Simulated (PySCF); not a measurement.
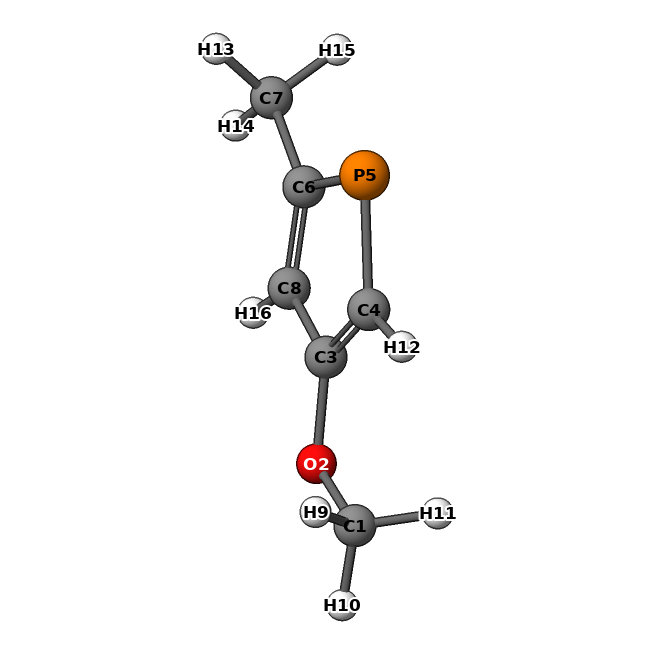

The questions are on isotropic NMR shieldings of the H atoms. State: charge −1, singlet. Computed geometry: GFN2-xTB optimisation. No frequency run is at hand to confirm it as a minimum. Level of theory: GIAO PBE0/pcSseg-1 NMR shielding, non-relativistic, gas phase (PySCF 2.14.0).

List the isotropic NMR shieldings of the H atoms.

```tsv
atom	σ (ppm)
H9	27.96
H10	28.15
H11	27.95
H12	26.08
H13	28.78
H14	29.77
H15	28.79
H16	25.62
```

The geometry is semi-empirical. Around P such bond lengths and angles can be off by a tenth of an ångström or more and by several degrees, and values that hang on the shape move with them.

The PBE0/pcSseg-1 NMR shielding run behind this (16 atoms in its input) took 30 s (wall time) on one thread of Arm Neoverse V2, with a peak memory of 0.83 GiB. The host was shared with other jobs.
